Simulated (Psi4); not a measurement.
C$_{2}$H$_{3}$BGeS: interaction calculation (part 1 of 3)

- system: C$_{2}$H$_{3}$BGeS, SMILES BC#C.[S+]#[Ge-]
- method: SAPT(DFT)/heavy-aug-cc-pVDZ, RHF (Psi4 1.11)

The geometry comes from this level: GFN2-xTB.

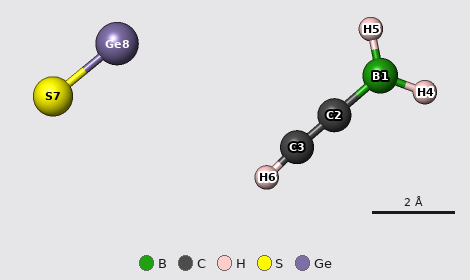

Fig. 1: The input geometry (ball-and-stick view, seen at a tilt; atoms are numbered from 1 in the order of the input). Sticks mark near contacts. Bond lengths as drawn: B–C 1.50 Å, B–H 1.17 Å, C–C 1.21 Å, C–H 1.06 Å and Ge–S 2.04 Å.

Input (input.in):
```
memory 1600 mb

molecule {
  0 1
  B     -1.482430     1.057440    -0.711560
  C     -0.661290    -0.166690    -0.439790
  C     -0.009180    -1.157590    -0.192070
  H     -2.519420     0.943230    -1.237640
  H     -1.084610     2.105390    -0.376040
  H      0.502130    -2.063610    -0.009330
  --
  0 1
  S      5.268930    -1.468470     2.882910
  Ge     4.147870     0.181490     2.433070
  symmetry c1
  no_reorient
  no_com
}

set {
  basis                 heavy-aug-cc-pVDZ
  scf_type              df
  freeze_core           true
  sapt_dft_functional   b3lyp
  sapt_dft_grac_shift_a 0.1
  sapt_dft_grac_shift_b 0.2
  df_basis_scf          def2-universal-jkfit
}

result = energy("sapt(dft)")
print_variables()
```

Machine: 1 thread of Intel Xeon @ 2.60GHz (Ice Lake), 24 GiB of memory available, shared host.

Launch command:
```bash
psi4 -n 1 input.in input.out
```

The program's output:
```
Psi4 1.11 release

         ---------------------------------------------------------
                            SAPT(DFT) Procedure

         ---------------------------------------------------------

Warning! The default value of SAPT_DFT_EXCH_DISP_SCALE_SCHEME has changed from DISP to FIXED. Please be careful comparing results with earlier versions.

  ==> Algorithm <==

   SAPT DFT Functional            B3LYP
   Monomer A GRAC Shift        0.100000
   Monomer B GRAC Shift        0.200000
   Delta HF                        True
   JK Algorithm                      DF

   Required computations:
     HF   (Dimer)
     HF   (Monomer A)
     HF   (Monomer B)
     DFT  (Monomer A)
     DFT  (Monomer B)

   => Loading Basis Set <=

    Name: HEAVY-AUG-CC-PVDZ
    Role: ORBITAL
    Keyword: BASIS

         ---------------------------------------------------------
                         SAPT(DFT): delta HF Dimer
         ---------------------------------------------------------
                                   SCF
                              RHF Reference
                        1 Threads,   1525 MiB Core
         ---------------------------------------------------------

  ==> Geometry <==

    Molecular point group: c1
    Full point group: C1

    Geometry (in Angstrom), charge = 0, multiplicity = 1:

       Center              X                  Y                   Z               Mass
    ------------   -----------------  -----------------  -----------------  -----------------
         B           -1.482430000000     1.057440000000    -0.711560000000    11.009305360000
         C           -0.661290000000    -0.166690000000    -0.439790000000    12.000000000000
         C           -0.009180000000    -1.157590000000    -0.192070000000    12.000000000000
         H           -2.519420000000     0.943230000000    -1.237640000000     1.007825032230
         H           -1.084610000000     2.105390000000    -0.376040000000     1.007825032230
         H            0.502130000000    -2.063610000000    -0.009330000000     1.007825032230
         S            5.268930000000    -1.468470000000     2.882910000000    31.972071174400
         GE           4.147870000000     0.181490000000     2.433070000000    73.921177761000

  Running in c1 symmetry.

  Rotational constants: A =      0.18592  B =      0.00576  C =      0.00558 [cm^-1]
  Rotational constants: A =   5573.63391  B =    172.53454  C =    167.35770 [MHz]
  Nuclear repulsion =  263.205858578875791

  Charge       = 0
  Multiplicity = 1
  Electrons    = 68
  Nalpha       = 34
  Nbeta        = 34

  ==> Algorithm <==

  SCF Algorithm Type is DF.
  DIIS enabled.
  MOM disabled.
  Fractional occupation disabled.
  Guess Type is SAD.
  Energy threshold   = 1.00e-08
  Density threshold  = 1.00e-08
  Integral threshold = 1.00e-12

  ==> Primary Basis <==

  Basis Set: HEAVY-AUG-CC-PVDZ
    Blend: HEAVY-AUG-CC-PVDZ
    Number of shells: 61
    Number of basis functions: 147
    Number of Cartesian functions: 158
    Spherical Harmonics?: true
    Max angular momentum: 2

   => Loading Basis Set <=

    Name: DEF2-UNIVERSAL-JKFIT
    Role: JKFIT
    Keyword: DF_BASIS_SCF

  ==> Integral Setup <==

  DFHelper Memory: AOs need 0.108 GiB; user supplied 1.118 GiB.
  SCF_SUBTYPE=INCORE selected. In-core MEM_DF algorithm will be used.
  Using in-core AOs.

  ==> MemDFJK: Density-Fitted J/K Matrices <==

    J tasked:                   Yes
    K tasked:                   Yes
    wK tasked:                   No
    Memory [MiB]:              1144
    Algorithm:                 Core
    Schwarz Cutoff:           1E-12
    Mask sparsity (%):       8.3114
    Fitting Condition:        1E-10

   => Auxiliary Basis Set <=

  Basis Set: DEF2-UNIVERSAL-JKFIT
    Blend: DEF2-UNIVERSAL-JKFIT
    Number of shells: 191
    Number of basis functions: 673
    Number of Cartesian functions: 853
    Spherical Harmonics?: true
    Max angular momentum: 5

  Minimum eigenvalue in the overlap matrix is 8.0186850409E-05.
  Reciprocal condition number of the overlap matrix is 1.2026878889E-05.
    Using symmetric orthogonalization.

  ==> Pre-Iterations <==

  SCF Guess: Superposition of Atomic Densities via on-the-fly atomic UHF (no occupation information).

   -------------------------
    Irrep   Nso     Nmo
   -------------------------
     A        147     147
   -------------------------
    Total     147     147
   -------------------------

  ==> Iterations <==

                           Total Energy        Delta E     RMS |[F,P]|

   @DF-RHF iter SAD: -2569.01749115922985   -2.56902e+03   0.00000e+00
   @DF-RHF iter   1: -2574.21994568581613   -5.20245e+00   8.13542e-03 ADIIS/DIIS
   @DF-RHF iter   2: -2574.72459265638554   -5.04647e-01   4.58408e-03 ADIIS/DIIS
   @DF-RHF iter   3: -2574.99428919408774   -2.69697e-01   7.18274e-04 ADIIS/DIIS
   @DF-RHF iter   4: -2575.00317357898257   -8.88438e-03   2.25181e-04 ADIIS/DIIS
   @DF-RHF iter   5: -2575.00421273936126   -1.03916e-03   5.41569e-05 DIIS
   @DF-RHF iter   6: -2575.00433784503866   -1.25106e-04   2.78847e-05 DIIS
   @DF-RHF iter   7: -2575.00436330238745   -2.54573e-05   1.30110e-05 DIIS
   @DF-RHF iter   8: -2575.00436950355788   -6.20117e-06   3.90413e-06 DIIS
   @DF-RHF iter   9: -2575.00437030020976   -7.96652e-07   1.09021e-06 DIIS
   @DF-RHF iter  10: -2575.00437037487700   -7.46672e-08   5.16779e-07 DIIS
   @DF-RHF iter  11: -2575.00437039537064   -2.04936e-08   2.58428e-07 DIIS
   @DF-RHF iter  12: -2575.00437040182123   -6.45059e-09   8.06375e-08 DIIS
   @DF-RHF iter  13: -2575.00437040229826   -4.77030e-10   1.77251e-08 DIIS
   @DF-RHF iter  14: -2575.00437040231236   -1.40972e-11   3.18278e-09 DIIS
  Energy and wave function converged.

  ==> Post-Iterations <==

    Orbital Energies [Eh]
    ---------------------

    Doubly Occupied:

       1A   -405.342864     2A    -91.942026     3A    -52.243217
       4A    -46.331399     5A    -46.331392     6A    -46.329687
       7A    -11.267061     8A    -11.238564     9A     -8.943940
      10A     -7.631428    11A     -7.258585    12A     -6.624776
      13A     -6.623056    14A     -6.623056    15A     -5.231187
      16A     -5.231176    17A     -5.225846    18A     -1.699203
      19A     -1.699162    20A     -1.692934    21A     -1.692354
      22A     -1.692344    23A     -1.044054    24A     -0.924997
      25A     -0.799207    26A     -0.717409    27A     -0.587839
      28A     -0.569262    29A     -0.534574    30A     -0.423072
      31A     -0.402911    32A     -0.383366    33A     -0.373289
      34A     -0.373136

    Virtual:

      35A      0.007440    36A      0.008842    37A      0.029279
      38A      0.043307    39A      0.046660    40A      0.053240
      41A      0.060329    42A      0.061584    43A      0.074796
      44A      0.082493    45A      0.086240    46A      0.105465
      47A      0.118939    48A      0.133637    49A      0.139779
      50A      0.154948    51A      0.161907    52A      0.167981
      53A      0.177039    54A      0.183172    55A      0.186007
      56A      0.197435    57A      0.203202    58A      0.208751
      59A      0.222075    60A      0.239058    61A      0.240420
      62A      0.247404    63A      0.259562    64A      0.265313
      65A      0.271030    66A      0.285581    67A      0.304125
      68A      0.334231    69A      0.361634    70A      0.376156
      71A      0.397710    72A      0.400521    73A      0.427447
      74A      0.431070    75A      0.440704    76A      0.447558
      77A      0.461745    78A      0.470949    79A      0.477858
      80A      0.489865    81A      0.501933    82A      0.521820
      83A      0.527528    84A      0.546912    85A      0.554290
      86A      0.564837    87A      0.579723    88A      0.592120
      89A      0.598616    90A      0.612091    91A      0.645848
      92A      0.660297    93A      0.685467    94A      0.717271
      95A      0.744233    96A      0.752824    97A      0.778790
      98A      0.797303    99A      0.815344   100A      0.831966
     101A      0.851114   102A      0.882755   103A      0.909895
     104A      0.918228   105A      0.924708   106A      0.944200
     107A      0.989457   108A      1.018367   109A      1.021298
     110A      1.081883   111A      1.121960   112A      1.135740
     113A      1.144024   114A      1.188161   115A      1.192495
     116A      1.200072   117A      1.257204   118A      1.264197
     119A      1.284158   120A      1.315725   121A      1.331389
     122A      1.450790   123A      1.524556   124A      1.528620
     125A      1.577619   126A      1.583341   127A      1.622464
     128A      1.638891   129A      1.654420   130A      1.682970
     131A      1.859707   132A      1.872274   133A      1.897490
     134A      1.910938   135A      1.946698   136A      2.032459
     137A      2.048556   138A      2.260218   139A      2.361935
     140A      2.408815   141A      2.605265   142A      2.641696
     143A      2.665605   144A      2.753360   145A      3.024457
     146A      3.323399   147A      3.965083

    Final Occupation by Irrep:
              A
    DOCC [    34 ]
    NA   [    34 ]
    NB   [    34 ]

  @DF-RHF Final Energy: -2575.00437040231236

   => Energetics <=

    Nuclear Repulsion Energy =            263.2058585788757910
    One-Electron Energy =               -4104.3637098654071451
    Two-Electron Energy =                1266.1534808842188795
    Total Energy =                      -2575.0043704023123610

Computation Completed

Properties will be evaluated at   0.000000,   0.000000,   0.000000 [a0]

Properties computed using the SCF density matrix

 Multipole Moments:

 ------------------------------------------------------------------------------------
     Multipole            Electronic (a.u.)      Nuclear  (a.u.)        Total (a.u.)
 ------------------------------------------------------------------------------------

 L = 1.  Multiply by 2.5417464519 to convert [e a0] to [Debye]
 Dipole X            :       -383.2328022          382.6654775           -0.5673247
 Dipole Y            :         37.3044131          -36.5875733            0.7168397
 Dipole Z            :       -217.5843309          217.3427496           -0.2415813
 Magnitude           :                                                    0.9455570

 ------------------------------------------------------------------------------------

	total time  =          5 seconds =       0.08 minutes

   => Loading Basis Set <=

    Name: HEAVY-AUG-CC-PVDZ
    Role: ORBITAL
    Keyword: BASIS

         ---------------------------------------------------------
                       SAPT(DFT): delta HF Monomer A
         ---------------------------------------------------------
                                   SCF
                              RHF Reference
                        1 Threads,   1525 MiB Core
         ---------------------------------------------------------

  ==> Geometry <==

    Molecular point group: c1
    Full point group: C1

    Geometry (in Angstrom), charge = 0, multiplicity = 1:

       Center              X                  Y                   Z               Mass
    ------------   -----------------  -----------------  -----------------  -----------------
         B           -1.482430000000     1.057440000000    -0.711560000000    11.009305360000
         C           -0.661290000000    -0.166690000000    -0.439790000000    12.000000000000
         C           -0.009180000000    -1.157590000000    -0.192070000000    12.000000000000
         H           -2.519420000000     0.943230000000    -1.237640000000     1.007825032230
         H           -1.084610000000     2.105390000000    -0.376040000000     1.007825032230
         H            0.502130000000    -2.063610000000    -0.009330000000     1.007825032230
      Gh(S)           5.268930000000    -1.468470000000     2.882910000000    31.972071174400
      Gh(GE)          4.147870000000     0.181490000000     2.433070000000    73.921177761000

  Running in c1 symmetry.

  Rotational constants: A =      0.18592  B =      0.00576  C =      0.00558 [cm^-1]
  Rotational constants: A =   5573.63391  B =    172.53454  C =    167.35770 [MHz]
  Nuclear repulsion =   46.898243824965320

  Charge       = 0
  Multiplicity = 1
  Electrons    = 20
  Nalpha       = 10
  Nbeta        = 10

   => Loading Basis Set <=

    Name: DEF2-UNIVERSAL-JKFIT
    Role: JKFIT
    Keyword: DF_BASIS_SCF

  Using user-supplied JK object.

Re-using passed JK object instead of rebuilding
  ==> Integral Setup <==

  Minimum eigenvalue in the overlap matrix is 8.0186850409E-05.
  Reciprocal condition number of the overlap matrix is 1.2026878889E-05.
    Using symmetric orthogonalization.

  ==> Iterations <==

                           Total Energy        Delta E     RMS |[F,P]|

   @DF-RHF iter SAD:  -100.87224744529526   -1.00872e+02   0.00000e+00
   @DF-RHF iter   1:  -102.03333945601852   -1.16109e+00   2.09583e-03 ADIIS/DIIS
   @DF-RHF iter   2:  -102.08185156579759   -4.85121e-02   1.11780e-03 ADIIS/DIIS
   @DF-RHF iter   3:  -102.09603273444962   -1.41812e-02   2.55138e-04 ADIIS/DIIS
   @DF-RHF iter   4:  -102.09701099594332   -9.78261e-04   9.00430e-05 DIIS
   @DF-RHF iter   5:  -102.09716202594953   -1.51030e-04   1.30475e-05 DIIS
   @DF-RHF iter   6:  -102.09716878759406   -6.76164e-06   4.72346e-06 DIIS
   @DF-RHF iter   7:  -102.09717005188172   -1.26429e-06   2.18513e-06 DIIS
   @DF-RHF iter   8:  -102.09717050304592   -4.51164e-07   7.31001e-07 DIIS
   @DF-RHF iter   9:  -102.09717055578926   -5.27433e-08   1.85531e-07 DIIS
   @DF-RHF iter  10:  -102.09717055754034   -1.75108e-09   2.47539e-08 DIIS
   @DF-RHF iter  11:  -102.09717055757091   -3.05675e-11   4.53602e-09 DIIS
  Energy and wave function converged.

  ==> Post-Iterations <==

    Final Occupation by Irrep:
              A
    DOCC [    10 ]
    NA   [    10 ]
    NB   [    10 ]

  @DF-RHF Final Energy:  -102.09717055757091

   => Energetics <=

    Nuclear Repulsion Energy =             46.8982438249653200
    One-Electron Energy =                -228.8474514659511669
    Two-Electron Energy =                  79.8520370834149276
    Total Energy =                       -102.0971705575709052

Computation Completed

Properties will be evaluated at   0.000000,   0.000000,   0.000000 [a0]

Properties computed using the SCF density matrix

 Multipole Moments:

 ------------------------------------------------------------------------------------
     Multipole            Electronic (a.u.)      Nuclear  (a.u.)        Total (a.u.)
 ------------------------------------------------------------------------------------
```

The Psi4 run behind this (8 atoms in its input) took 84 s on one thread of Intel Xeon at 2.6 GHz (Ice Lake). The machine was shared with other jobs.
